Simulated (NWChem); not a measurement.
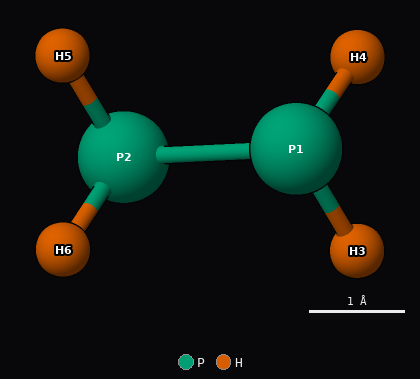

*The input geometry (ball-and-stick view, seen at a tilt; atoms are numbered from 1 in the order of the input).*

Bond lengths as drawn: H–P 1.42 Å and P–P 2.23 Å.

## Single-point calculation of P₂H₄ (part 1 of 2)

System: P₂H₄.
Method: BLYP/6-31G*, RKS (NWChem 7.3.0).

## The program's output
```
============================== echo of input deck ==============================
echo
start m1
memory 2200 mb
charge 0
geometry units angstroms noautosym nocenter noautoz
  P       -3.829860       0.008030      -1.974160
  P       -4.111480      -2.178640      -1.658910
  H       -4.640410       0.034350      -3.142250
  H       -4.929100       0.360710      -1.143860
  H       -3.293920      -2.207670      -0.495850
  H       -3.017650      -2.530560      -2.496570
  bqO      1.225700    -2.063320     1.262500
  bqC      0.759600    -1.149620     0.710800
  bqN      0.369900    -0.175220     0.132100
  bqP     -1.043600     0.591080    -0.424700
  bqH     -0.575100     0.901480    -1.730400
  bqH     -0.736500     1.895580     0.049700
end
basis spherical bse
  P library 6-31G*
  H library 6-31G*
  bqO library O 6-31G*
  bqC library C 6-31G*
  bqN library N 6-31G*
  bqP library P 6-31G*
  bqH library H 6-31G*
end
dft
  xc becke88 lyp
  mult 1
  grid fine
  convergence energy 1e-08
  maxiter 100
  mulliken
  noprint "final vectors analysis"
end
task dft energy
================================================================================

             Northwest Computational Chemistry Package (NWChem) 7.3.0
             --------------------------------------------------------

           Job information
           ---------------

    nwchem branch   = 7.3.0
    use scalapack   = T
    input           = m1.nw
    prefix          = m1.
    data base       = ./m1.db
    status          = startup
    nproc           =        1

           Memory information
           ------------------

    heap     =     72089598 doubles =      550.0 Mbytes
    stack    =     72089595 doubles =      550.0 Mbytes
    global   =    144179200 doubles =     1100.0 Mbytes (distinct from heap & stack)
    total    =    288358393 doubles =     2200.0 Mbytes
    verify   = yes
    hardfail = no

           Directory information
           ---------------------

  0 permanent = .
  0 scratch   = .

                                NWChem Input Module
                                -------------------

 Scaling coordinates for geometry "geometry" by  1.889725989
 (inverse scale =  0.529177249)

                             Geometry "geometry" -> ""
                             -------------------------

 Output coordinates in angstroms (scale by  1.889725989 to convert to a.u.)

  No.       Tag          Charge          X              Y              Z
 ---- ---------------- ---------- -------------- -------------- --------------
    1 P                   15.0000    -3.82986000     0.00803000    -1.97416000
    2 P                   15.0000    -4.11148000    -2.17864000    -1.65891000
    3 H                    1.0000    -4.64041000     0.03435000    -3.14225000
    4 H                    1.0000    -4.92910000     0.36071000    -1.14386000
    5 H                    1.0000    -3.29392000    -2.20767000    -0.49585000
    6 H                    1.0000    -3.01765000    -2.53056000    -2.49657000
    7 bqO                  0.0000     1.22570000    -2.06332000     1.26250000
    8 bqC                  0.0000     0.75960000    -1.14962000     0.71080000
    9 bqN                  0.0000     0.36990000    -0.17522000     0.13210000
   10 bqP                  0.0000    -1.04360000     0.59108000    -0.42470000
   11 bqH                  0.0000    -0.57510000     0.90148000    -1.73040000
   12 bqH                  0.0000    -0.73650000     1.89558000     0.04970000

      Atomic Mass
      -----------

      P                 30.973760
      H                  1.007825

 Effective nuclear repulsion energy (a.u.)      88.6192220911

            Nuclear Dipole moment (a.u.)
            ----------------------------
        X                 Y               Z
 ---------------- ---------------- ----------------
  -255.1152383350   -69.7352731429  -116.7370292596

            XYZ format geometry
            -------------------
    12
 geometry
 P                    -3.82986000     0.00803000    -1.97416000
 P                    -4.11148000    -2.17864000    -1.65891000
 H                    -4.64041000     0.03435000    -3.14225000
 H                    -4.92910000     0.36071000    -1.14386000
 H                    -3.29392000    -2.20767000    -0.49585000
 H                    -3.01765000    -2.53056000    -2.49657000
 bqO                   1.22570000    -2.06332000     1.26250000
 bqC                   0.75960000    -1.14962000     0.71080000
 bqN                   0.36990000    -0.17522000     0.13210000
 bqP                  -1.04360000     0.59108000    -0.42470000
 bqH                  -0.57510000     0.90148000    -1.73040000
 bqH                  -0.73650000     1.89558000     0.04970000

 ==============================================================================
                                internuclear distances
 ------------------------------------------------------------------------------
       center one      |      center two      | atomic units |  angstroms
 ------------------------------------------------------------------------------
    2 P                |   1 P                |     4.20871  |     2.22715
    3 H                |   1 P                |     2.68721  |     1.42201
    4 H                |   1 P                |     2.68721  |     1.42201
    5 H                |   2 P                |     2.68711  |     1.42195
    6 H                |   2 P                |     2.68713  |     1.42197
    8 bqC              |   7 bqO              |     2.20092  |     1.16468
    9 bqN              |   7 bqO              |     4.46196  |     2.36117
    9 bqN              |   8 bqC              |     2.26469  |     1.19842
   10 bqP              |   1 P                |     6.12458  |     3.24099
   10 bqP              |   7 bqO              |     7.32917  |     3.87843
   10 bqP              |   8 bqC              |     5.19964  |     2.75153
   10 bqP              |   9 bqN              |     3.21544  |     1.70154
   11 bqH              |   8 bqC              |     6.53197  |     3.45657
   11 bqH              |   9 bqN              |     4.44034  |     2.34973
   11 bqH              |  10 bqP              |     2.68627  |     1.42151
   12 bqH              |   8 bqC              |     6.53217  |     3.45668
   12 bqH              |   9 bqN              |     4.43950  |     2.34928
   12 bqH              |  10 bqP              |     2.68653  |     1.42165
   12 bqH              |  11 bqH              |     3.86496  |     2.04525
 ------------------------------------------------------------------------------
                         number of included internuclear distances:         19
 ==============================================================================

 ==============================================================================
                                 internuclear angles
 ------------------------------------------------------------------------------
        center 1       |       center 2       |       center 3       |  degrees
 ------------------------------------------------------------------------------
    2 P                |   1 P                |   3 H                |    93.58
    2 P                |   1 P                |   4 H                |    93.62
    2 P                |   1 P                |  10 bqP              |   102.57
    3 H                |   1 P                |   4 H                |    91.97
    3 H                |   1 P                |  10 bqP              |   151.57
    4 H                |   1 P                |  10 bqP              |   109.93
    1 P                |   2 P                |   5 H                |    93.62
    1 P                |   2 P                |   6 H                |    93.57
    5 H                |   2 P                |   6 H                |    91.98
    7 bqO              |   8 bqC              |   9 bqN              |   175.37
    7 bqO              |   8 bqC              |  10 bqP              |   162.56
    7 bqO              |   9 bqN              |  10 bqP              |   144.87
    7 bqO              |   8 bqC              |   9 bqN              |   175.37
    7 bqO              |   8 bqC              |  10 bqP              |   162.56
    7 bqO              |   8 bqC              |  11 bqH              |   162.67
    7 bqO              |   8 bqC              |  12 bqH              |   162.73
    8 bqC              |   9 bqN              |  10 bqP              |   142.59
    8 bqC              |   9 bqN              |  11 bqH              |   152.39
    8 bqC              |   9 bqN              |  12 bqH              |   152.47
    8 bqC              |  10 bqP              |  11 bqH              |   107.53
    8 bqC              |  10 bqP              |  12 bqH              |   107.53
    8 bqC              |  11 bqH              |  12 bqH              |    72.79
    9 bqN              |   8 bqC              |   7 bqO              |   175.37
    7 bqO              |   9 bqN              |  10 bqP              |   144.87
    7 bqO              |   9 bqN              |  11 bqH              |   153.08
    7 bqO              |   9 bqN              |  12 bqH              |   153.17
    8 bqC              |   9 bqN              |  10 bqP              |   142.59
    8 bqC              |   9 bqN              |  11 bqH              |   152.39
    8 bqC              |   9 bqN              |  12 bqH              |   152.47
    9 bqN              |  10 bqP              |  11 bqH              |    97.19
    9 bqN              |  10 bqP              |  12 bqH              |    97.16
    9 bqN              |  12 bqH              |  11 bqH              |    64.21
    1 P                |  10 bqP              |   7 bqO              |   126.01
    1 P                |  10 bqP              |   8 bqC              |   130.31
    1 P                |  10 bqP              |   9 bqN              |   142.15
    1 P                |  10 bqP              |  11 bqH              |    83.31
    1 P                |  10 bqP              |  12 bqH              |   120.68
   10 bqP              |   8 bqC              |   7 bqO              |   162.56
   10 bqP              |   9 bqN              |   7 bqO              |   144.87
    7 bqO              |  10 bqP              |  11 bqH              |   110.87
    7 bqO              |  10 bqP              |  12 bqH              |   110.88
   10 bqP              |   9 bqN              |   8 bqC              |   142.59
    8 bqC              |  10 bqP              |  11 bqH              |   107.53
    8 bqC              |  10 bqP              |  12 bqH              |   107.53
    9 bqN              |  10 bqP              |  11 bqH              |    97.19
    9 bqN              |  10 bqP              |  12 bqH              |    97.16
   11 bqH              |  10 bqP              |  12 bqH              |    92.00
   11 bqH              |   9 bqN              |   8 bqC              |   152.39
   11 bqH              |  10 bqP              |   8 bqC              |   107.53
    8 bqC              |  11 bqH              |  12 bqH              |    72.79
   11 bqH              |  10 bqP              |   9 bqN              |    97.19
   11 bqH              |  12 bqH              |   9 bqN              |    64.21
   11 bqH              |  10 bqP              |  12 bqH              |    92.00
   12 bqH              |   9 bqN              |   8 bqC              |   152.47
   12 bqH              |  10 bqP              |   8 bqC              |   107.53
   12 bqH              |  11 bqH              |   8 bqC              |    72.79
   12 bqH              |  10 bqP              |   9 bqN              |    97.16
    9 bqN              |  12 bqH              |  11 bqH              |    64.21
   12 bqH              |  10 bqP              |  11 bqH              |    92.00
```

Run time: the NWChem run behind this (6 atoms in its input) needed 30 s (wall time) on one thread of Intel Xeon Platinum 8259CL (Skylake/Cascade Lake). Command: `nwchem m1.nw > m1.out`. The host was shared with other jobs, which can slow a run.
